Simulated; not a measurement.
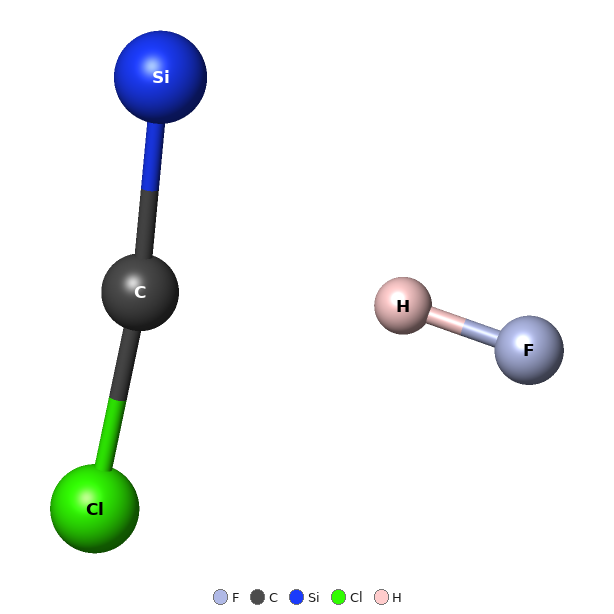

The species has charge −1 and is a spin singlet. The computed structure is the end point of a PBE0-D4/def2-TZVPD optimisation. No frequency run is at hand to confirm it as a minimum. Level of theory: RHF-CCSD(T), frozen core/def2-TZVPPD.

**Estimate the T1 diagnostic.**

0.015.

Timing: the CCSD(T)/def2-TZVPPD run behind this (5 atoms in its input) took 62 s of wall time on 2 threads of Arm Neoverse V2. The host was shared with other jobs. The program was a development build.
